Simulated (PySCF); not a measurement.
**C3H7AlO: core binding energies at several levels of theory**

Aim: compute the core binding energies of C3H7AlO (`C=C(C)[O][AlH2]`) at several levels, and see how far they spread and what each costs.

Programs: PySCF 2.14.0, with density-fitted response routines of our own. Each step states its level of theory. These are calculated values for one molecule in the gas phase, unless marked as measured. Atoms count from 0, in the outputs and in this text.

## 1. The molecule as given

12 atoms, charge 0, multiplicity 1; geometry from: GFN2-xTB. The atoms were then displaced at random by about 0.01 Å, so the start is not that level's minimum.

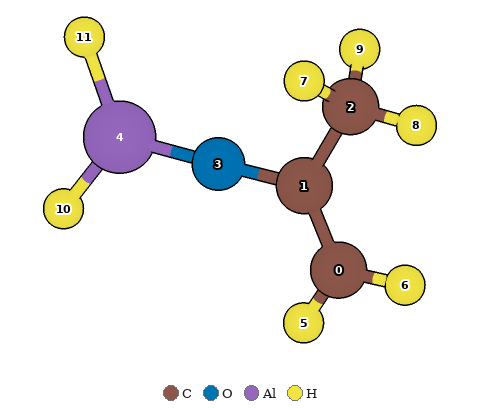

The starting geometry (carbon brown, oxygen blue, aluminium purple, hydrogen yellow), atoms numbered.

## 2. Optimising the geometry at PBE0-D3(BJ)/def2-SVP

Job settings and geometry (Å):

```
{"job": {"xc": "PBE0", "basis": "def2-SVP", "d3": "d3bj", "grid": 1, "shake": 0.01, "kind": "geom"}, "charge": 0, "multiplicity": 1}
C     -1.142560    -1.350850    -0.727460
C     -0.528010    -0.212310    -0.427830
C     -1.207920     1.098850    -0.137810
O      0.867220    -0.162530    -0.359580
Al     2.471640    -0.076220    -0.275450
H     -0.629610    -2.230010    -0.936710
H     -2.225190    -1.357410    -0.786150
H     -0.825150     1.860380    -0.840120
H     -2.268630     1.014680    -0.178680
H     -0.915940     1.428550     0.882270
H      3.319100    -1.315340    -0.530890
H      3.124740     1.273950     0.103710
```

Started as:

```
> OMP_NUM_THREADS=1 python probes_run.py task.json out
```

One launch serves the whole session: the jobs run in the order shown.

Output:

```text
step   0  E = -435.62802529  max force = 0.094052
step   1  E = -435.63711169  max force = 0.014287
step   2  E = -435.63819471  max force = 0.002833
step   3  E = -435.63842995  max force = 0.002329
step   4  E = -435.63854905  max force = 0.002792
step   5  E = -435.63872343  max force = 0.002038
step   6  E = -435.63901348  max force = 0.003801
step   7  E = -435.63915397  max force = 0.002351
step   8  E = -435.63923672  max force = 0.001663
step   9  E = -435.63930464  max force = 0.001544
step  10  E = -435.63959658  max force = 0.004829
step  11  E = -435.63793709  max force = 0.007881
step  12  E = -435.63967879  max force = 0.005980
step  13  E = -435.64008036  max force = 0.004144
step  14  E = -435.64039135  max force = 0.001214
step  15  E = -435.64055648  max force = 0.001300
step  16  E = -435.64058878  max force = 0.001521
step  17  E = -435.64063599  max force = 0.000965
step  18  E = -435.64066155  max force = 0.000420
step  19  E = -435.64066504  max force = 0.000347
optimisation converged
```

Wall time 84 s (1 thread of Arm Neoverse V1, shared host); peak memory 0.45 GiB.

Step by step: (the energy doesn't fall at every step)

```tsv
step	energy from step 0 (eV)	largest force component (eV/Å)
0	0.0000	4.8364
1	-0.2473	0.7347
2	-0.2767	0.1457
3	-0.2831	0.1198
4	-0.2864	0.1436
5	-0.2911	0.1048
6	-0.2990	0.1955
7	-0.3028	0.1209
8	-0.3051	0.0855
9	-0.3069	0.0794
10	-0.3149	0.2483
11	-0.2697	0.4053
12	-0.3171	0.3075
13	-0.3280	0.2131
14	-0.3365	0.0624
15	-0.3410	0.0668
16	-0.3419	0.0782
17	-0.3432	0.0496
18	-0.3439	0.0216
19	-0.3439	0.0178
```

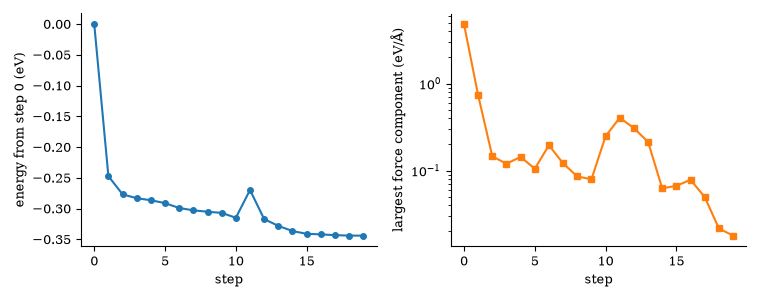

Energy and largest force along the relaxation.

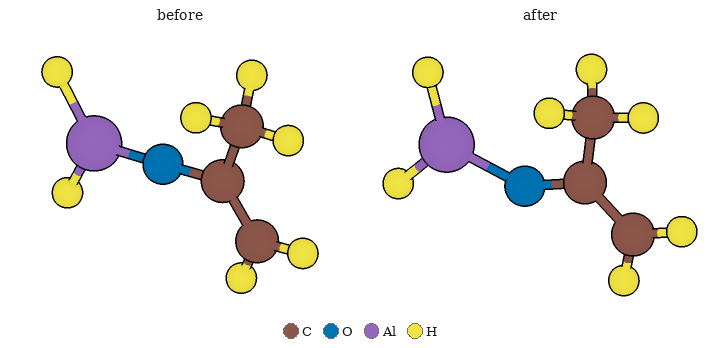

Before and after, at one scale.

Distances of close pairs at the start and the end, largest changes first:

```tsv
bond	before (Å)	after (Å)	change (Å)
O3–Al4	1.609	1.710	+0.101
Al4–H10	1.523	1.578	+0.055
C0–H5	1.039	1.091	+0.052
C1–O3	1.398	1.347	-0.051
Al4–H11	1.547	1.585	+0.038
C2–H8	1.065	1.097	+0.033
C0–C1	1.328	1.340	+0.012
C2–H9	1.111	1.103	-0.008
```

The end geometry stands in the next job.

```tsv
at the end point	value
rotational constants (GHz, main isotopes)	8.610, 2.391, 1.894
dipole moment (D)	1.19
```

## 3. Core holes by ΔSCF: SCAN, X2C

Job settings and geometry (Å):

```
{"job": {"kind": "xps"}, "charge": 0, "multiplicity": 1}
C     -1.383318    -1.403988    -0.538121
C     -0.503379    -0.405814    -0.382812
C     -0.877254     0.984071     0.030341
O      0.809586    -0.613376    -0.599524
Al     2.348206     0.131177    -0.633643
H     -1.045120    -2.395929    -0.842317
H     -2.446641    -1.239180    -0.362903
H     -0.572534     1.713999    -0.738776
H     -1.958339     1.081041     0.191570
H     -0.358178     1.266971     0.961776
H      3.545346    -0.832103    -0.991200
H      2.481251     1.678837    -0.319385
```

With the program's defaults for keys left out, this is: delta-SCF UKS SCAN, pcX-2 on the ionised atom, pcseg-1 elsewhere, spin-free X2C.

Output:

```text
ground state, core basis on atom 0 (C), 140 functions
  cycle   1  E = -436.43424943  |g| = 7.42e-01
  cycle   2  E = -435.93546603  |g| = 1.61e+00
  cycle   3  E = -436.54296946  |g| = 2.33e-01
  cycle   4  E = -436.55330175  |g| = 1.09e-01
  cycle   5  E = -436.55559485  |g| = 5.72e-02
  cycle   6  E = -436.55653505  |g| = 1.29e-02
  cycle   7  E = -436.55657910  |g| = 2.74e-03
  cycle   8  E = -436.55658053  |g| = 1.46e-03
  cycle   9  E = -436.55657995  |g| = 1.44e-04
  E(ground) = -436.59619455 Eh
hole in C 1s of atom 0
  cycle   1  E = -425.33808099  |g| = 1.51e+00
  cycle   2  E = -424.66379060  |g| = 1.82e+00
  cycle   3  E = -425.82738895  |g| = 4.78e-01
  cycle   4  E = -425.85380260  |g| = 4.14e-01
  cycle   5  E = -425.92020351  |g| = 6.78e-02
  cycle   6  E = -425.92171636  |g| = 2.70e-02
  cycle   7  E = -425.92209715  |g| = 7.24e-03
  cycle   8  E = -425.92212585  |g| = 3.72e-03
  cycle   9  E = -425.92213409  |g| = 1.29e-03
  cycle  10  E = -425.92213711  |g| = 5.19e-04
  cycle  11  E = -425.92213620  |g| = 1.19e-04
  E(ion) = -425.96158279 Eh   <S^2> = 0.7758   hole on atom = 1.000   binding energy = 289.383 eV
ground state, core basis on atom 1 (C), 140 functions
  cycle   1  E = -436.55915578  |g| = 6.09e-02
  cycle   2  E = -436.55864833  |g| = 4.91e-02
  cycle   3  E = -436.55879540  |g| = 4.44e-02
  cycle   4  E = -436.55931599  |g| = 8.04e-03
  cycle   5  E = -436.55933173  |g| = 1.30e-03
  cycle   6  E = -436.55933262  |g| = 4.35e-04
  E(ground) = -436.59904502 Eh
hole in C 1s of atom 1
  cycle   1  E = -425.25423966  |g| = 1.51e+00
  cycle   2  E = -422.50473916  |g| = 2.47e+00
  cycle   3  E = -425.47782736  |g| = 6.72e-01
  cycle   4  E = -425.71237626  |g| = 4.72e-01
  cycle   5  E = -425.79914084  |g| = 2.36e-01
  cycle   6  E = -425.82141210  |g| = 1.28e-01
  cycle   7  E = -425.82826993  |g| = 2.28e-02
  cycle   8  E = -425.82882959  |g| = 1.24e-02
  cycle   9  E = -425.82917530  |g| = 9.34e-03
  cycle  10  E = -425.82943403  |g| = 6.18e-03
  cycle  11  E = -425.82954864  |g| = 2.30e-03
  cycle  12  E = -425.82956260  |g| = 8.89e-04
  cycle  13  E = -425.82956320  |g| = 2.83e-04
  E(ion) = -425.86845121 Eh   <S^2> = 0.8790   hole on atom = 1.000   binding energy = 291.994 eV
ground state, core basis on atom 2 (C), 140 functions
  cycle   1  E = -436.55485388  |g| = 5.83e-02
  cycle   2  E = -436.55470060  |g| = 3.05e-02
  cycle   3  E = -436.55460458  |g| = 3.49e-02
  cycle   4  E = -436.55492511  |g| = 9.05e-03
  cycle   5  E = -436.55494544  |g| = 1.09e-03
  cycle   6  E = -436.55494503  |g| = 1.59e-04
  E(ground) = -436.59415830 Eh
hole in C 1s of atom 2
  cycle   1  E = -425.30698347  |g| = 1.50e+00
  cycle   2  E = -424.59653743  |g| = 1.83e+00
  cycle   3  E = -425.77297911  |g| = 4.42e-01
  cycle   4  E = -425.80234892  |g| = 3.40e-01
  cycle   5  E = -425.86223820  |g| = 6.81e-02
  cycle   6  E = -425.86325855  |g| = 5.16e-02
  cycle   7  E = -425.86438053  |g| = 7.72e-03
  cycle   8  E = -425.86440916  |g| = 4.72e-03
  cycle   9  E = -425.86442500  |g| = 1.70e-03
  cycle  10  E = -425.86443478  |g| = 1.23e-03
  cycle  11  E = -425.86444085  |g| = 9.78e-04
  cycle  12  E = -425.86444852  |g| = 7.93e-04
  cycle  13  E = -425.86446012  |g| = 3.42e-04
  E(ion) = -425.90339833 Eh   <S^2> = 0.7720   hole on atom = 1.000   binding energy = 290.910 eV
ground state, core basis on atom 3 (O), 140 functions
  cycle   1  E = -436.58656500  |g| = 1.05e-01
  cycle   2  E = -436.58455065  |g| = 1.17e-01
  cycle   3  E = -436.58635824  |g| = 6.23e-02
  cycle   4  E = -436.58706318  |g| = 1.36e-02
  cycle   5  E = -436.58710917  |g| = 2.50e-03
  cycle   6  E = -436.58711247  |g| = 5.14e-04
  cycle   7  E = -436.58711152  |g| = 8.02e-05
  E(ground) = -436.62423660 Eh
hole in O 1s of atom 3
  cycle   1  E = -415.98267521  |g| = 2.23e+00
  cycle   2  E = -415.34100626  |g| = 2.30e+00
  cycle   3  E = -416.65313902  |g| = 5.93e-01
  cycle   4  E = -416.66595880  |g| = 5.22e-01
  cycle   5  E = -416.81812268  |g| = 6.54e-02
  cycle   6  E = -416.81971304  |g| = 2.69e-02
  cycle   7  E = -416.82009822  |g| = 4.85e-03
  cycle   8  E = -416.82011217  |g| = 1.67e-03
  cycle   9  E = -416.82011608  |g| = 1.13e-03
  cycle  10  E = -416.82011890  |g| = 8.60e-04
  cycle  11  E = -416.82012318  |g| = 7.00e-04
  cycle  12  E = -416.82012932  |g| = 3.94e-04
  E(ion) = -416.85848198 Eh   <S^2> = 0.7639   hole on atom = 1.000   binding energy = 537.854 eV
ground state, core basis on atom 4 (Al), 151 functions
  cycle   1  E = -436.62659155  |g| = 2.57e-01
  cycle   2  E = -436.62231424  |g| = 1.79e-01
  cycle   3  E = -436.62224750  |g| = 1.72e-01
  cycle   4  E = -436.62801309  |g| = 2.59e-02
  cycle   5  E = -436.62814867  |g| = 1.05e-02
  cycle   6  E = -436.62817865  |g| = 7.74e-04
  cycle   7  E = -436.62817913  |g| = 4.56e-04
  E(ground) = -436.63118223 Eh
hole in Al 1s of atom 4
  cycle   1  E = -378.02766007  |g| = 3.97e+00
  cycle   2  E = -377.36911480  |g| = 2.23e+00
  cycle   3  E = -375.55513843  |g| = 1.82e+00
  cycle   4  E = -378.85429924  |g| = 5.03e-01
  cycle   5  E = -379.00270465  |g| = 2.33e-01
  cycle   6  E = -379.00717075  |g| = 2.18e-01
  cycle   7  E = -379.02744244  |g| = 2.19e-02
  cycle   8  E = -379.02771932  |g| = 9.70e-03
  cycle   9  E = -379.02778182  |g| = 5.09e-03
  cycle  10  E = -379.02781241  |g| = 3.01e-03
  cycle  11  E = -379.02783189  |g| = 2.58e-03
  cycle  12  E = -379.02785298  |g| = 2.60e-03
  cycle  13  E = -379.02787286  |g| = 2.62e-03
  cycle  14  E = -379.02794884  |g| = 2.48e-03
  cycle  15  E = -379.02803877  |g| = 2.10e-03
  cycle  16  E = -379.02808017  |g| = 1.88e-03
  cycle  17  E = -379.02802508  |g| = 3.34e-03
  cycle  18  E = -379.02806416  |g| = 4.24e-03
  cycle  19  E = -379.02805452  |g| = 4.62e-03
  cycle  20  E = -379.02807548  |g| = 3.27e-03
  cycle  21  E = -379.02808717  |g| = 1.38e-03
  cycle  22  E = -379.02809317  |g| = 7.52e-04
  cycle  23  E = -379.02809411  |g| = 2.41e-04
  E(ion) = -379.03388121 Eh   <S^2> = 0.8376   hole on atom = 1.000   binding energy = 1567.302 eV
hole in Al 2p of atom 4
  cycle   1  E = -433.36297923  |g| = 1.07e+00
  cycle   2  E = -432.49838632  |g| = 1.29e+00
  cycle   3  E = -433.33320307  |g| = 6.78e-01
  cycle   4  E = -433.61596539  |g| = 1.56e-01
  cycle   5  E = -433.62143976  |g| = 1.99e-01
  cycle   6  E = -433.63640231  |g| = 7.61e-02
  cycle   7  E = -433.64117799  |g| = 1.69e-02
  cycle   8  E = -433.64156803  |g| = 1.26e-02
  cycle   9  E = -433.64174745  |g| = 1.22e-02
  cycle  10  E = -433.64200607  |g| = 6.83e-03
  cycle  11  E = -433.64214741  |g| = 5.43e-03
  cycle  12  E = -433.64222273  |g| = 1.88e-03
  cycle  13  E = -433.64223100  |g| = 1.03e-03
  cycle  14  E = -433.64223220  |g| = 2.99e-04
  E(ion) = -433.65099367 Eh   <S^2> = 0.9211   hole on atom = 1.004   binding energy = 81.095 eV
  2p3/2 = 80.646 eV   2p1/2 = 81.203 eV
```

Run time: 42 s. Hardware: 1 thread of Arm Neoverse V1, shared host; peak memory 0.48 GiB.

Binding energies by hole, beside the orbital energy of the ground state; the difference holds orbital relaxation and, for a density functional, its self-interaction error:

```tsv
hole	stands for	environment	ΔSCF (eV; 2p as the shell's mean)	−ε (eV)	⟨S²⟩
C1s on C0	C0	β carbon of an enol-ether or enamine type C=C	289.38	272.9	0.776
C1s on C1	C1	alkene carbon bearing oxygen	291.99 (doubtful)	275.3	0.879
C1s on C2	C2	allylic methyl carbon	290.91	273.7	0.772
O1s on O3	O3	oxygen bonded to C, Al	537.85	516.7	0.764
Al1s on Al4	Al4	aluminium bonded to O, 2 H	1567.30	1518.5	0.838
Al2p on Al4	Al4	aluminium bonded to O, 2 H	80.83 (doubtful)	71.1	0.921
```

Doubtful: the ion did not converge, its hole moved, or its ⟨S²⟩ is well above 0.75. Rows just under that mark are hardly safer.

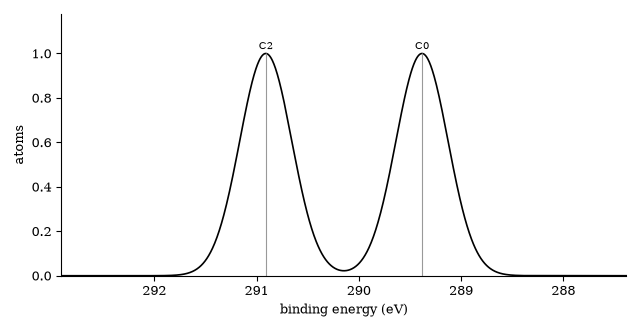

The C1s photoelectron lines, weighted by the number of atoms. Only 2 of the 3 C atoms are covered by sound results. Lines are broadened to a width of 0.60 eV (Gaussian).

## 4. X-ray photoelectron lines: B3LYP, X2C

The job, as its differences from that of step 3:

```diff
@@ -1,2 +1,2 @@
-{"job": {"kind": "xps"}, "charge": 0, "multiplicity": 1}
+{"job": {"kind": "xps", "xc": "B3LYP"}, "charge": 0, "multiplicity": 1}
 C     -1.383318    -1.403988    -0.538121
```

Method: delta-SCF UKS B3LYP, pcX-2 on the ionised atom, pcseg-1 elsewhere, spin-free X2C.

Output:

```text
ground state, core basis on atom 0 (C), 140 functions
  cycle   1  E = -436.58000413  |g| = 7.44e-01
  cycle   2  E = -436.26231485  |g| = 1.42e+00
  cycle   3  E = -436.69094251  |g| = 1.70e-01
  cycle   4  E = -436.69559479  |g| = 8.69e-02
  cycle   5  E = -436.69729811  |g| = 2.80e-02
  cycle   6  E = -436.69750279  |g| = 5.54e-03
  cycle   7  E = -436.69751195  |g| = 6.03e-04
  cycle   8  E = -436.69751166  |g| = 3.67e-04
  E(ground) = -436.69708420 Eh
hole in C 1s of atom 0
  cycle   1  E = -425.48120353  |g| = 1.51e+00
  cycle   2  E = -424.93181226  |g| = 1.77e+00
  cycle   3  E = -426.00077894  |g| = 3.74e-01
  cycle   4  E = -426.02045556  |g| = 3.11e-01
  cycle   5  E = -426.05684471  |g| = 4.19e-02
  cycle   6  E = -426.05746312  |g| = 1.56e-02
  cycle   7  E = -426.05759546  |g| = 2.93e-03
  cycle   8  E = -426.05760503  |g| = 1.58e-03
  cycle   9  E = -426.05760715  |g| = 6.76e-04
  cycle  10  E = -426.05760801  |g| = 2.38e-04
  E(ion) = -426.05711146 Eh   <S^2> = 0.7645   hole on atom = 1.000   binding energy = 289.528 eV
ground state, core basis on atom 1 (C), 140 functions
  cycle   1  E = -436.69972350  |g| = 4.65e-02
  cycle   2  E = -436.69954054  |g| = 3.64e-02
  cycle   3  E = -436.69974099  |g| = 2.11e-02
  cycle   4  E = -436.69984351  |g| = 5.56e-03
  cycle   5  E = -436.69985098  |g| = 7.28e-04
  cycle   6  E = -436.69985162  |g| = 1.63e-04
  E(ground) = -436.69943184 Eh
hole in C 1s of atom 1
  cycle   1  E = -425.40079413  |g| = 1.52e+00
  cycle   2  E = -424.33575977  |g| = 2.12e+00
  cycle   3  E = -425.88098795  |g| = 4.29e-01
  cycle   4  E = -425.91624746  |g| = 3.14e-01
  cycle   5  E = -425.96341518  |g| = 7.79e-02
  cycle   6  E = -425.96553237  |g| = 2.45e-02
  cycle   7  E = -425.96584008  |g| = 5.00e-03
  cycle   8  E = -425.96590816  |g| = 3.21e-03
  cycle   9  E = -425.96594747  |g| = 2.20e-03
  cycle  10  E = -425.96597152  |g| = 7.68e-04
  cycle  11  E = -425.96597230  |g| = 2.22e-04
  E(ion) = -425.96550451 Eh   <S^2> = 0.7875   hole on atom = 1.000   binding energy = 292.085 eV
ground state, core basis on atom 2 (C), 140 functions
  cycle   1  E = -436.69588973  |g| = 4.27e-02
  cycle   2  E = -436.69587596  |g| = 1.65e-02
  cycle   3  E = -436.69589888  |g| = 1.28e-02
  cycle   4  E = -436.69593685  |g| = 1.35e-03
  cycle   5  E = -436.69593763  |g| = 2.78e-04
  E(ground) = -436.69531905 Eh
hole in C 1s of atom 2
  cycle   1  E = -425.45197233  |g| = 1.51e+00
  cycle   2  E = -424.95167095  |g| = 1.72e+00
  cycle   3  E = -425.95193982  |g| = 3.36e-01
  cycle   4  E = -425.97555670  |g| = 2.33e-01
  cycle   5  E = -426.00141494  |g| = 3.02e-02
  cycle   6  E = -426.00167262  |g| = 2.12e-02
  cycle   7  E = -426.00186131  |g| = 3.23e-03
  cycle   8  E = -426.00186656  |g| = 1.62e-03
  cycle   9  E = -426.00187023  |g| = 4.60e-04
  E(ion) = -426.00127243 Eh   <S^2> = 0.7595   hole on atom = 1.000   binding energy = 291.000 eV
ground state, core basis on atom 3 (O), 140 functions
  cycle   1  E = -436.72605560  |g| = 6.94e-02
  cycle   2  E = -436.72568322  |g| = 5.57e-02
  cycle   3  E = -436.72594266  |g| = 4.04e-02
  cycle   4  E = -436.72623256  |g| = 4.07e-03
  cycle   5  E = -436.72623556  |g| = 1.11e-03
  cycle   6  E = -436.72623568  |g| = 7.56e-05
  E(ground) = -436.72606107 Eh
hole in O 1s of atom 3
  cycle   1  E = -416.13645275  |g| = 2.25e+00
  cycle   2  E = -415.66240034  |g| = 2.24e+00
  cycle   3  E = -416.88546766  |g| = 4.43e-01
  cycle   4  E = -416.89648175  |g| = 3.73e-01
  cycle   5  E = -416.96886590  |g| = 4.04e-02
  cycle   6  E = -416.96944459  |g| = 1.43e-02
  cycle   7  E = -416.96955228  |g| = 1.84e-03
  cycle   8  E = -416.96955411  |g| = 6.34e-04
  cycle   9  E = -416.96955349  |g| = 2.70e-04
  E(ion) = -416.96948703 Eh   <S^2> = 0.7569   hole on atom = 1.000   binding energy = 537.604 eV
ground state, core basis on atom 4 (Al), 151 functions
  cycle   1  E = -436.74169608  |g| = 1.47e-01
  cycle   2  E = -436.74080020  |g| = 9.36e-02
  cycle   3  E = -436.74110536  |g| = 7.87e-02
  cycle   4  E = -436.74227090  |g| = 1.14e-02
  cycle   5  E = -436.74229113  |g| = 3.86e-03
  cycle   6  E = -436.74229494  |g| = 2.72e-04
  E(ground) = -436.74224375 Eh
hole in Al 1s of atom 4
  cycle   1  E = -378.16924390  |g| = 4.02e+00
  cycle   2  E = -377.64373025  |g| = 2.18e+00
  cycle   3  E = -375.90824105  |g| = 1.74e+00
  cycle   4  E = -378.83864125  |g| = 6.56e-01
  cycle   5  E = -379.17048954  |g| = 1.60e-01
  cycle   6  E = -379.17321610  |g| = 1.59e-01
  cycle   7  E = -379.18189162  |g| = 3.94e-02
  cycle   8  E = -379.18288462  |g| = 1.64e-02
  cycle   9  E = -379.18304867  |g| = 7.65e-03
  cycle  10  E = -379.18308189  |g| = 9.68e-04
  cycle  11  E = -379.18308552  |g| = 8.85e-04
  cycle  12  E = -379.18308835  |g| = 6.08e-04
  cycle  13  E = -379.18309252  |g| = 3.91e-04
  E(ion) = -379.18299029 Eh   <S^2> = 0.7584   hole on atom = 1.000   binding energy = 1566.267 eV
hole in Al 2p of atom 4
  cycle   1  E = -433.48595540  |g| = 1.07e+00
  cycle   2  E = -432.75853154  |g| = 1.25e+00
  cycle   3  E = -433.51568451  |g| = 6.07e-01
  cycle   4  E = -433.74341086  |g| = 1.25e-01
  cycle   5  E = -433.75458931  |g| = 9.97e-02
  cycle   6  E = -433.75832699  |g| = 4.23e-02
  cycle   7  E = -433.75942186  |g| = 1.17e-02
  cycle   8  E = -433.75952837  |g| = 4.96e-03
  cycle   9  E = -433.75958278  |g| = 3.19e-03
  cycle  10  E = -433.75963177  |g| = 1.88e-03
  cycle  11  E = -433.75966035  |g| = 1.13e-03
  cycle  12  E = -433.75966735  |g| = 4.51e-04
  E(ion) = -433.75956829 Eh   <S^2> = 0.8019   hole on atom = 1.003   binding energy = 81.163 eV
  2p3/2 = 80.872 eV   2p1/2 = 81.329 eV
```

Wall time 43 s (1 thread of Arm Neoverse V1, shared host); peak memory 0.55 GiB.

The holes in one table. −ε is the ground-state orbital energy:

```tsv
hole	stands for	environment	ΔSCF (eV; 2p as the shell's mean)	−ε (eV)	⟨S²⟩
C1s on C0	C0	β carbon of an enol-ether or enamine type C=C	289.53	276.3	0.765
C1s on C1	C1	alkene carbon bearing oxygen	292.09	278.6	0.788
C1s on C2	C2	allylic methyl carbon	291.00	277.1	0.760
O1s on O3	O3	oxygen bonded to C, Al	537.60	520.9	0.757
Al1s on Al4	Al4	aluminium bonded to O, 2 H	1566.27	1527.7	0.758
Al2p on Al4	Al4	aluminium bonded to O, 2 H	81.02	73.2	0.802
```

With the spin-orbit splitting: Al4 2p3/2 80.87, 2p1/2 81.33 eV. The table gives each 2p level as the mean over the whole 2p shell (two parts 2p3/2, one part 2p1/2), which differs a little from the single hole in the log.

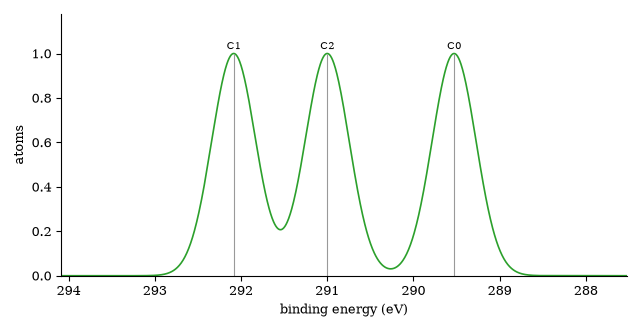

The C1s photoelectron lines, weighted by the number of atoms. Lines are broadened to a width of 0.60 eV (Gaussian).

(Part 1 of 4 ends here.)
